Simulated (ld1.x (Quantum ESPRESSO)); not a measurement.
**A TM potential for Os, from input to tests**

Task: generate the file, and judge it by its errors in other configurations, its logarithmic derivatives, its ghosts and its cutoff.

Method: ld1.x (Quantum ESPRESSO) 7.5, PBE, scalar-relativistic.

## (1) Starting point

Typed settings, in words:

```
element                 : osmium (Os, Z = 76)
type                    : norm-conserving Troullier–Martins (Kleinman–Bylander form)
frozen core             : [Xe] 4f14
valence charge          : 8
reference configuration : 5d6 6s1.5 6p0 (charge +0.5)
partial waves           : 6s (bound): rc 2.50 bohr; 6p (bound, empty): rc 3.60 bohr; 5d (bound): rc 2.20 bohr
local potential         : the d channel
core correction         : not asked for
```

The nodes and maxima of the atom's own shells, from an earlier all-electron run, set the scale for the radii.

All-electron outer shells of the reference configuration (PBE, scalar-relativistic, ld1.x):

```
shell  level (eV)  outermost node (bohr)  outermost maximum (bohr)
   4f      -55.85                      –                      0.40
   5p      -54.73                   0.55                      1.03
   5d      -10.07                   0.60                      1.36
   6s       -9.55                   1.20                      2.45
   6p       -4.05                   1.43                      3.30
```

## (2) Generation

The input, Os.in:

```
 &input
   title='Os', zed=76., rel=1, dft='PBE', iswitch=3,
   config='[Xe] 4f14 5d6 6s1.5 6p0',
   nld=3, rlderiv=3.90, eminld=-3.0, emaxld=5.0, deld=0.02
 /
 &inputp
   pseudotype=2, tm=.true., lloc=2,
   nlcc=.false.,
   file_pseudopw='Os.UPF', file_wfcaegen='ae.wfc', file_wfcncgen='nc.wfc', file_beta='beta', file_chi='chi'
 /
3
6S  1  0   1.50   0.00  2.50  2.50  0.0
6P  2  1   0.00   0.00  3.60  3.60  0.0
5D  3  2   6.00   0.00  2.20  2.20  0.0
 &test
   configts(1)='5d6 6s1.5 6p0'
 /
```

The run is started by

```
ld1.x < Os.in > Os.out
```

The output, Os.out (without the banner and most projector matrices):

```text
     Program LD1 v.7.5
     --------------------------- All-electron run ----------------------------

     Os
     scalar relativistic calculation

     atomic number is 76.00
     dft =PBE   lsd =0 sic =0 latt =0  beta=0.20 tr2=1.0E-14
     Exchange-correlation= PBE
                           (   1   4   3   4   0   0   0)
     mesh =1275 r(mesh) =  98.91557 a.u. xmin = -7.00 dx = 0.01250
     1 Ry =  13.60569312 eV, c = 137.03599908

     n l     nl                  e(Ry)          e(Ha)          e(eV)
     1 0     1S 1( 2.00)     -5430.4320     -2715.2160    -73884.7907
     2 0     2S 1( 2.00)      -945.9825      -472.9912    -12870.7471
     2 1     2P 1( 6.00)      -823.6437      -411.8219    -11206.2438
     3 0     3S 1( 2.00)      -220.3626      -110.1813     -2998.1864
     3 1     3P 1( 6.00)      -184.4478       -92.2239     -2509.5407
     4 0     4S 1( 2.00)       -46.7293       -23.3646      -635.7842
     4 1     4P 1( 6.00)       -34.9521       -17.4761      -475.5478
     3 2     3D 1(10.00)      -144.3613       -72.1806     -1964.1351
     5 0     5S 1( 2.00)        -7.0139        -3.5070       -95.4294
     5 1     5P 1( 6.00)        -4.0229        -2.0114       -54.7340
     4 2     4D 1(10.00)       -20.3391       -10.1696      -276.7277
     4 3     4F 1(14.00)        -4.1046        -2.0523       -55.8460
     5 2     5D 1( 6.00)        -0.7401        -0.3700       -10.0692
     6 0     6S 1( 1.50)        -0.7018        -0.3509        -9.5488
     6 1     6P 1( 0.00)        -0.2979        -0.1490        -4.0533

     final scf error:  8.2E-15 reached in  33 iterations

     Etot =  -34507.428566 Ry,  -17253.714283 Ha, -469497.483536 eV

     Ekin =   38256.634834 Ry,   19128.317417 Ha,  520508.033467 eV
     Encl =  -85510.578015 Ry,  -42755.289007 Ha,-1163430.683242 eV
     Eh   =   13422.638156 Ry,    6711.319078 Ha,  182624.295651 eV
     Exc  =    -676.123541 Ry,    -338.061771 Ha,   -9199.129412 eV

     normalization and overlap integrals

     s(1S/1S) =  1.000000  <r> =   0.0177  <r2> =    0.0004  r(max) =   0.0110
     s(2S/2S) =  1.000000  <r> =   0.0749  <r2> =    0.0066  r(max) =   0.0636
     s(2P/2P) =  1.000000  <r> =   0.0673  <r2> =    0.0055  r(max) =   0.0520
     s(3S/3S) =  1.000000  <r> =   0.1939  <r2> =    0.0430  r(max) =   0.1794
     s(3P/3P) =  1.000000  <r> =   0.1945  <r2> =    0.0439  r(max) =   0.1772
     s(4S/4S) =  1.000000  <r> =   0.4318  <r2> =    0.2104  r(max) =   0.4042
     s(4P/4P) =  1.000000  <r> =   0.4594  <r2> =    0.2400  r(max) =   0.4250
     s(3D/3D) =  1.000000  <r> =   0.1762  <r2> =    0.0364  r(max) =   0.1450
     s(5S/5S) =  1.000000  <r> =   1.0061  <r2> =    1.1365  r(max) =   0.9110
     s(5P/5P) =  1.000000  <r> =   1.1697  <r2> =    1.5499  r(max) =   1.0323
     s(4D/4D) =  1.000000  <r> =   0.4890  <r2> =    0.2767  r(max) =   0.4357
     s(4F/4F) =  1.000000  <r> =   0.5566  <r2> =    0.3823  r(max) =   0.4042
     s(5D/5D) =  1.000000  <r> =   1.7847  <r2> =    3.8187  r(max) =   1.3590
     s(6S/6S) =  1.000000  <r> =   2.8714  <r2> =    9.3736  r(max) =   2.4455
     s(6P/6P) =  1.000000  <r> =   4.0634  <r2> =   19.0211  r(max) =   3.3011

     ------------------------ End of All-electron run ------------------------

     --------------------- Generating NC pseudopotential ---------------------

      Generating local pot.: lloc=2, matching radius rcloc =   2.2000

      Wfc   6S  rcut= 2.507  Using Troullier-Martins method

      Wfc   6P  rcut= 3.558  Using Troullier-Martins method

     ------------------- End of pseudopotential generation -------------------

     [... the all-electron block is printed once more ...]


     Computing logarithmic derivative in   3.90804
     Computing logarithmic derivative in   3.90804
     Computing the partial wave expansion
     R is outside the sphere for l=    0 j= 0.00
     R is outside the sphere for l=    1 j= 0.00
       no projector for channel:   2

     ---------------------- Testing the pseudopotential ----------------------

     Os
     scalar relativistic calculation

     atomic number is 76.00   valence charge is  8.00
     dft =PBE   lsd =0 sic =0 latt =0  beta=0.20 tr2=1.0E-14
     mesh =1275 r(mesh) =  98.91557 xmin = -7.00 dx = 0.01250

     n l     nl             e AE (Ry)        e PS (Ry)    De AE-PS (Ry)
     3 2     5D   1( 6.00)       -0.74007       -0.74007        0.00000
     1 0     6S   1( 1.50)       -0.70182       -0.70182        0.00000
     2 1     6P   1( 0.00)       -0.29791       -0.29791        0.00000

     eps = 5.3E-15  iter = 24

     Etot =  -34507.428566 Ry,  -17253.714283 Ha, -469497.483536 eV
     Etotps =   -29.479497 Ry,     -14.739749 Ha,    -401.088996 eV

     Ekin =      24.318627 Ry,      12.159313 Ha,     330.871773 eV
     Encl =     -74.785243 Ry,     -37.392622 Ha,   -1017.505066 eV
     Ehrt =      25.592509 Ry,      12.796254 Ha,     348.203818 eV
     Ecxc =      -5.446644 Ry,      -2.723322 Ha,     -74.105365 eV
     Epseu=       0.841254 Ry,       0.420627 Ha,      11.445844 eV

     ---------------------- End of pseudopotential test ----------------------
```

Wall time 4 s (1 thread of Intel Xeon Platinum 8488C, shared host). This counts the later configuration tests of the new file too.

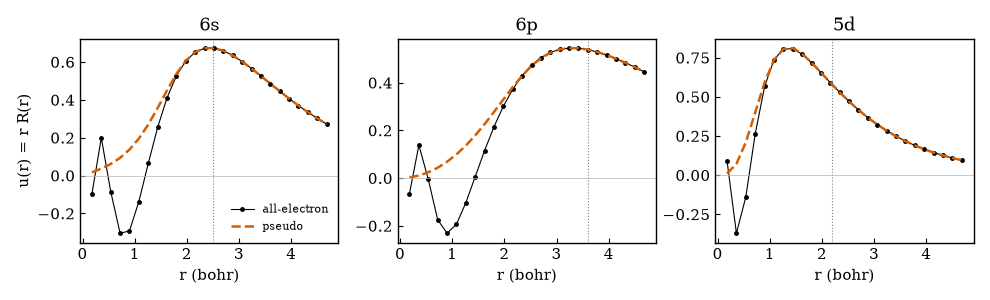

Bound waves of the atom and their pseudo partners (6s, 6p, 5d), with the matching radii dotted. The curves join 26 sampled radii, too few to resolve the innermost nodes.

## (3) Transferability test

The input, Os.test.in:

```
 &input
   title='Os', zed=76., rel=1, dft='PBE', iswitch=2,
   config='[Xe] 4f14 5d6 6s1.5 6p0'
 /
 &test
   file_pseudo='Os.UPF', nconf=8,
   configts(1)='5d6 6s1.5 6p0',
   configts(2)='5d6 6s2 6p0',
   configts(3)='5d6 6s1 6p0',
   configts(4)='5d6 6s0 6p0',
   configts(5)='5d6 6s1 6p1',
   configts(6)='5d5 6s0 6p0',
   configts(7)='5d6 6s0 6p1',
   configts(8)='5d6 6s0 6p2'
 /
```

The run is started by

```
ld1.x < Os.test.in > Os.test.out
```

Os.test.out, the pseudopotential blocks, each with the warnings that came before it:

```text
     ---------------------- Testing the pseudopotential ----------------------

     Os
     scalar relativistic calculation

     atomic number is 76.00   valence charge is  8.00
     dft =PBE   lsd =0 sic =0 latt =0  beta=0.20 tr2=1.0E-14
     mesh =1275 r(mesh) =  98.91557 xmin = -7.00 dx = 0.01250

     n l     nl             e AE (Ry)        e PS (Ry)    De AE-PS (Ry)
     3 2     5D   1( 6.00)       -0.74007       -0.74007        0.00000
     1 0     6S   1( 1.50)       -0.70182       -0.70182        0.00000
     2 1     6P   1( 0.00)       -0.29791       -0.29791        0.00000

     eps = 5.8E-15  iter = 24

     Etot =  -34507.428566 Ry,  -17253.714283 Ha, -469497.483530 eV
     Etotps =   -29.479498 Ry,     -14.739749 Ha,    -401.088996 eV

     Ekin =      24.318627 Ry,      12.159313 Ha,     330.871773 eV
     Encl =     -74.785243 Ry,     -37.392622 Ha,   -1017.505067 eV
     Ehrt =      25.592509 Ry,      12.796254 Ha,     348.203818 eV
     Ecxc =      -5.446644 Ry,      -2.723322 Ha,     -74.105365 eV
     Epseu=       0.841254 Ry,       0.420627 Ha,      11.445844 eV

     ---------------------- End of pseudopotential test ----------------------

     ---------------------- Testing the pseudopotential ----------------------

     Os
     scalar relativistic calculation

     atomic number is 76.00   valence charge is  8.00
     dft =PBE   lsd =0 sic =0 latt =0  beta=0.20 tr2=1.0E-14
     mesh =1275 r(mesh) =  98.91557 xmin = -7.00 dx = 0.01250

     n l     nl             e AE (Ry)        e PS (Ry)    De AE-PS (Ry)
     3 2     5D   1( 6.00)       -0.45972       -0.46046        0.00073
     1 0     6S   1( 2.00)       -0.45176       -0.45200        0.00024
     2 1     6P   1( 0.00)       -0.09329       -0.09317       -0.00013

     eps = 5.3E-15  iter = 31

     Etot =  -34507.716204 Ry,  -17253.858102 Ha, -469501.397053 eV
     Etotps =   -29.767330 Ry,     -14.883665 Ha,    -405.005154 eV
     dEtot_ae =      -0.287639 Ry
     dEtot_ps =      -0.287832 Ry,   Delta E=       0.000194 Ry

     Ekin =      24.013546 Ry,      12.006773 Ha,     326.720940 eV
     Encl =     -76.925675 Ry,     -38.462837 Ha,   -1046.627122 eV
     Ehrt =      27.771333 Ry,      13.885666 Ha,     377.848230 eV
     Ecxc =      -5.652415 Ry,      -2.826207 Ha,     -76.905021 eV
     Epseu=       1.025881 Ry,       0.512940 Ha,      13.957819 eV

     ---------------------- End of pseudopotential test ----------------------

     ---------------------- Testing the pseudopotential ----------------------

     Os
     scalar relativistic calculation

     atomic number is 76.00   valence charge is  8.00
     dft =PBE   lsd =0 sic =0 latt =0  beta=0.20 tr2=1.0E-14
     mesh =1275 r(mesh) =  98.91557 xmin = -7.00 dx = 0.01250

     n l     nl             e AE (Ry)        e PS (Ry)    De AE-PS (Ry)
     3 2     5D   1( 6.00)       -1.03916       -1.03802       -0.00114
     1 0     6S   1( 1.00)       -0.96585       -0.96504       -0.00081
     2 1     6P   1( 0.00)       -0.52175       -0.52118       -0.00057

     eps = 9.9E-15  iter = 28

     Etot =  -34507.012330 Ry,  -17253.506165 Ha, -469491.820349 eV
     Etotps =   -29.063282 Ry,     -14.531641 Ha,    -395.426098 eV
     dEtot_ae =       0.416236 Ry
     dEtot_ps =       0.416215 Ry,   Delta E=       0.000021 Ry

     Ekin =      24.631339 Ry,      12.315670 Ha,     335.126443 eV
     Encl =     -72.483531 Ry,     -36.241765 Ha,    -986.188679 eV
     Ehrt =      23.408092 Ry,      11.704046 Ha,     318.483317 eV
     Ecxc =      -5.229549 Ry,      -2.614774 Ha,     -71.151637 eV
     Epseu=       0.610366 Ry,       0.305183 Ha,       8.304458 eV

     ---------------------- End of pseudopotential test ----------------------

     Warning: n=2, l=1 expected 0 nodes, found 1
     ---------------------- Testing the pseudopotential ----------------------

     Os
     scalar relativistic calculation

     atomic number is 76.00   valence charge is  8.00
     dft =PBE   lsd =0 sic =0 latt =0  beta=0.20 tr2=1.0E-14
     mesh =1275 r(mesh) =  98.91557 xmin = -7.00 dx = 0.01250

     n l     nl             e AE (Ry)        e PS (Ry)    De AE-PS (Ry)
     3 2     5D   1( 6.00)       -1.68483       -1.67914       -0.00569  !
     1 0     6S   1( 0.00)       -1.52855       -1.52237       -0.00618  !
     2 1     6P   1( 0.00)       -1.01023       -1.01023        0.00000

     eps = 6.3E-15  iter =  9

     Etot =  -34505.769134 Ry,  -17252.884567 Ha, -469474.905810 eV
     Etotps =   -27.822621 Ry,     -13.911310 Ha,    -378.546042 eV
     dEtot_ae =       1.659432 Ry
     dEtot_ps =       1.656877 Ry,   Delta E=       0.002555 Ry

     Ekin =      25.270321 Ry,      12.635161 Ha,     343.820234 eV
     Encl =     -67.458336 Ry,     -33.729168 Ha,    -917.817416 eV
     Ehrt =      19.145615 Ry,       9.572808 Ha,     260.489364 eV
     Ecxc =      -4.780221 Ry,      -2.390111 Ha,     -65.038224 eV

     ---------------------- End of pseudopotential test ----------------------

     ---------------------- Testing the pseudopotential ----------------------

     Os
     scalar relativistic calculation

     atomic number is 76.00   valence charge is  8.00
     dft =PBE   lsd =0 sic =0 latt =0  beta=0.20 tr2=1.0E-14
     mesh =1275 r(mesh) =  98.91557 xmin = -7.00 dx = 0.01250

     n l     nl             e AE (Ry)        e PS (Ry)    De AE-PS (Ry)
     3 2     5D   1( 6.00)       -0.58188       -0.58260        0.00072
     1 0     6S   1( 1.00)       -0.54099       -0.54073       -0.00026
     2 1     6P   1( 1.00)       -0.15568       -0.15567       -0.00001

     eps = 8.3E-15  iter = 32

     Etot =  -34507.344500 Ry,  -17253.672250 Ha, -469496.339761 eV
     Etotps =   -29.395493 Ry,     -14.697746 Ha,    -399.946054 eV
     dEtot_ae =       0.084066 Ry
     dEtot_ps =       0.084005 Ry,   Delta E=       0.000061 Ry

     Ekin =      24.540635 Ry,      12.270318 Ha,     333.892353 eV
     Encl =     -75.994027 Ry,     -37.997014 Ha,   -1033.951413 eV
     Ehrt =      26.823612 Ry,      13.411806 Ha,     364.953838 eV
     Ecxc =      -5.497952 Ry,      -2.748976 Ha,     -74.803447 eV
     Epseu=       0.732239 Ry,       0.366119 Ha,       9.962615 eV

     ---------------------- End of pseudopotential test ----------------------

     ---------------------- Testing the pseudopotential ----------------------

     Os
     scalar relativistic calculation

     atomic number is 76.00   valence charge is  8.00
     dft =PBE   lsd =0 sic =0 latt =0  beta=0.20 tr2=1.0E-14
     mesh =1275 r(mesh) =  98.91557 xmin = -7.00 dx = 0.01250

     n l     nl             e AE (Ry)        e PS (Ry)    De AE-PS (Ry)
     3 2     5D   1( 5.00)       -2.57129       -2.56901       -0.00228
     1 0     6S   1( 0.00)       -2.23706       -2.22340       -0.01366  !
     2 1     6P   1( 0.00)       -1.62213       -1.62213        0.00000

     eps = 6.1E-15  iter = 13

     Etot =  -34503.648948 Ry,  -17251.824474 Ha, -469446.059214 eV
     Etotps =   -25.706361 Ry,     -12.853180 Ha,    -349.752859 eV
     dEtot_ae =       3.779618 Ry
     dEtot_ps =       3.773137 Ry,   Delta E=       0.006481 Ry

     Ekin =      22.922038 Ry,      11.461019 Ha,     311.870222 eV
     Encl =     -58.660466 Ry,     -29.330233 Ha,    -798.116294 eV
     Ehrt =      14.021445 Ry,       7.010722 Ha,     190.771473 eV
     Ecxc =      -3.989378 Ry,      -1.994689 Ha,     -54.278259 eV

     ---------------------- End of pseudopotential test ----------------------

     BEWARE! Errors in PS-KS equations
     Warning: n=1, l=0 expected 0 nodes, found 1
     ---------------------- Testing the pseudopotential ----------------------

     Os
     scalar relativistic calculation

     atomic number is 76.00   valence charge is  8.00
     dft =PBE   lsd =0 sic =0 latt =0  beta=0.20 tr2=1.0E-14
     mesh =1275 r(mesh) =  98.91557 xmin = -7.00 dx = 0.01250

     n l     nl             e AE (Ry)        e PS (Ry)    De AE-PS (Ry)
     3 2     5D   1( 6.00)       -1.14365       -1.67914        0.53549  !
     1 0     6S   1( 0.00)       -1.03971       -1.35162        0.31191  !
     2 1     6P   1( 1.00)       -0.58007       -0.58007        0.00000

     eps = 6.9E-15  iter = 15

     Etot =  -34506.560705 Ry,  -17253.280353 Ha, -469485.675687 eV
     Etotps =   -28.402688 Ry,     -14.201344 Ha,    -386.438256 eV
     dEtot_ae =       0.867861 Ry
     dEtot_ps =       1.076810 Ry,   Delta E=      -0.208949 Ry

     Ekin =      24.690254 Ry,      12.345127 Ha,     335.928015 eV
     Encl =     -67.458335 Ry,     -33.729168 Ha,    -917.817410 eV
     Ehrt =      19.145615 Ry,       9.572807 Ha,     260.489362 eV
     Ecxc =      -4.780221 Ry,      -2.390111 Ha,     -65.038223 eV

     ---------------------- End of pseudopotential test ----------------------

     ---------------------- Testing the pseudopotential ----------------------

     Os
     scalar relativistic calculation

     atomic number is 76.00   valence charge is  8.00
     dft =PBE   lsd =0 sic =0 latt =0  beta=0.20 tr2=1.0E-14
     mesh =1275 r(mesh) =  98.91557 xmin = -7.00 dx = 0.01250

     n l     nl             e AE (Ry)        e PS (Ry)    De AE-PS (Ry)
     3 2     5D   1( 6.00)       -0.68651       -0.68932        0.00281
     1 0     6S   1( 0.00)       -0.61347       -0.61321       -0.00027
     2 1     6P   1( 2.00)       -0.20604       -0.20626        0.00022

     eps = 3.0E-15  iter = 13

     Etot =  -34506.947840 Ry,  -17253.473920 Ha, -469490.942920 eV
     Etotps =   -28.999141 Ry,     -14.499570 Ha,    -394.553411 eV
     dEtot_ae =       0.480726 Ry
     dEtot_ps =       0.480357 Ry,   Delta E=       0.000369 Ry

     Ekin =      25.094935 Ry,      12.547467 Ha,     341.433982 eV
     Encl =     -75.133498 Ry,     -37.566749 Ha,   -1022.243311 eV
     Ehrt =      26.030831 Ry,      13.015415 Ha,     354.167493 eV
     Ecxc =      -5.371310 Ry,      -2.685655 Ha,     -73.080393 eV
     Epseu=       0.379901 Ry,       0.189951 Ha,       5.168818 eV

     ---------------------- End of pseudopotential test ----------------------
```

1 test gave no usable energy difference (5d6 6s0 6p1).

Energies count from the reference configuration 5d6 6s1.5 6p0; the error is all-electron less pseudo. A star marks tests that logged a warning. The frozen-core shift comes from a second all-electron run, not shown, with the core orbitals held at their reference shape; it is that run's ΔE less the relaxed one.

| valence configuration | charge | ΔE all-electron (eV) | error AE − PS (meV) | frozen-core shift (meV) |
| --- | --- | --- | --- | --- |
| 5d6 6s2 6p0 | 0 | -3.914 | +2.6 | -1.2 |
| 5d6 6s1 6p0 | +1 | 5.663 | +0.3 | +2.3 |
| 5d6 6s0 6p0 * | +2 | 22.578 | +35 | +13 |
| 5d6 6s1 6p1 | 0 | 1.144 | +0.8 | +0.1 |
| 5d5 6s0 6p0 | +3 | 51.424 | +88 | +130 |
| 5d6 6s0 6p2 | 0 | 6.541 | +5.0 | +3.0 |

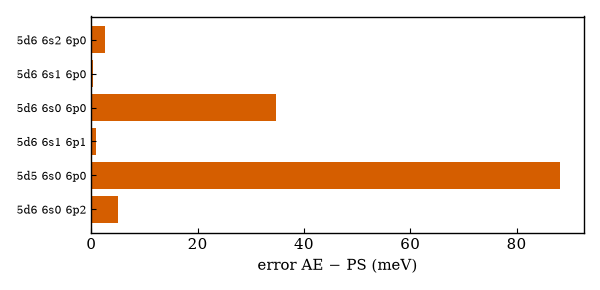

Error of the potential in each test configuration.

## (4) Logarithmic derivatives

Taken from the files of the generation run. The phase is arctan(r·u′/u) with u = r·R, unwrapped, with energies in Ry. A pole is an energy at which the radial function vanishes at the test radius. The pseudo phase is shifted by a multiple of π to meet the all-electron one at the reference energy. Levels narrower than the energy grid can be missing from the poles. The last column is the largest difference on the grid between −1 and +1 Ry.

```tsv
channel	radius (bohr)	reference (Ry)	poles AE	poles PS	window around the reference with phases within 0.05 rad (Ry)	largest difference near zero (rad)
s	3.91	-0.70	-0.38, 3.07	-0.38, 2.81	below 0.8	0.045
p	3.91	-0.30	0.43, 4.16	-0.77, 0.45, 3.97	-0.7 to 1.8	3.101
d	3.91	-0.74	-0.69, 1.88	-0.69, 1.88	the whole range	0.004
```

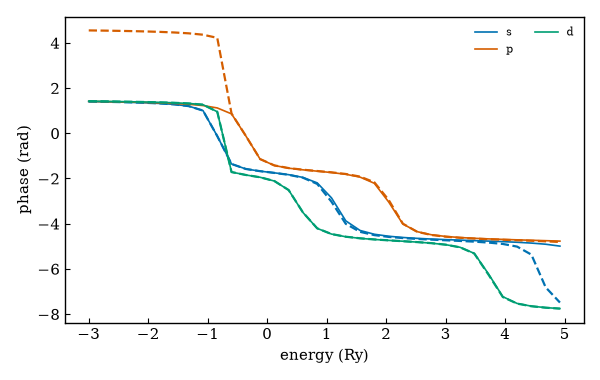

All-electron (solid) and pseudo (dashed) phases against energy.

## (5) Plane-wave convergence, by spherical Bessel functions

This step uses the generator's waves and projectors in a separate script. Basis: spherical Bessel functions vanishing at 20 bohr, q² up to the cutoff; potential fixed at the reference.

All-electron valence levels (Ry): 6s -0.7018, 6p -0.2979, 5d -0.7401. The lowest levels of each channel (Ry) by cutoff; the last column sums, over occupied levels, occupation times the distance from the level at 400 Ry. A positive value at high cutoff is not a bound level.

| cutoff (Ry) | s #1 | s #2 | p #1 | p #2 | d #1 | f #1 | Σ f·Δε (mRy) |
| --- | --- | --- | --- | --- | --- | --- | --- |
| 8 | -1.8328 | -0.6943 | -0.2978 | -0.0420 | -0.3025 | 0.0337 | 2636.6 |
| 12 | -3.2597 | -0.6981 | -0.2979 | -0.0426 | -0.4916 | 0.0336 | 1496.4 |
| 15 | -3.6825 | -0.6999 | -0.3392 | -0.2979 | -0.5753 | 0.0336 | 991.5 |
| 21 | -4.1003 | -0.7016 | -0.6553 | -0.2979 | -0.7017 | 0.0336 | 230.2 |
| 25 | -4.1349 | -0.7017 | -0.7416 | -0.2979 | -0.7226 | 0.0336 | 104.9 |
| 35 | -4.1466 | -0.7018 | -0.7782 | -0.2979 | -0.7395 | 0.0336 | 3.5 |
| 40 | -4.1470 | -0.7018 | -0.7789 | -0.2979 | -0.7400 | 0.0336 | 0.6 |
| 50 | -4.1478 | -0.7018 | -0.7791 | -0.2979 | -0.7400 | 0.0336 | 0.4 |
| 400 | -4.1481 | -0.7018 | -0.7795 | -0.2979 | -0.7401 | 0.0336 | 0.0 |

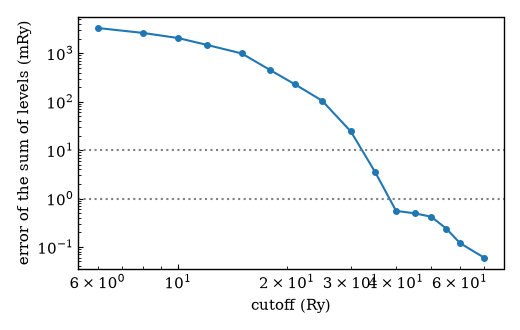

Occupation-weighted error of the valence levels against the cutoff; the dotted lines mark 10 and 1 mRy.

The sum stays within 10 mRy from 35 Ry and within 1 mRy from 40 Ry. The sum leaves out empty levels, which can need more. Ghost test: ghost states, bound below the all-electron valence or empty levels of the same l: s at -56.4 eV, p at -10.6 eV.

## (6) Summary of results

```
                                                quantity                                       value
               cutoffs for 10 and 1 mRy, occupied levels                             35 Ry and 40 Ry
                                            bound ghosts              s at -56.44 eV, p at -10.61 eV
                            largest test error (AE − PS)  +88 meV, for 5d5 6s0 6p0 (1 test unsolved)
largest phase difference near zero energy, channels read                                   3.101 rad
```

In words: It has a bound ghost (s, p), a state that the atom doesn't have, and that rules the file out. The worst unpolarised test, 5d5 6s0 6p0, is off by 88 meV on 51.4 eV; by total energies transferability rates as fair where solved. That test lies far up in energy; among those under 40 eV, nearer to bonding, the largest error is 35 meV. Of the tests 1 gave no usable energy difference, which is a warning in itself. The potential is soft on the atom at that tolerance: the looser tolerance needs 35 Ry. The slowest occupied level is 5d: taken alone it needs 35 Ry to come within 1 mRy, against 18 Ry for 6s. Of the channels read, p scatters worst near zero energy, by up to 3.10 rad. A step near π is an extra or missing state, not a misfit of shape. The pseudo curves have a pole with no partner nearby in the atom's: p at -0.77 Ry. These are tests on the free atom; a crystal test is still owed.
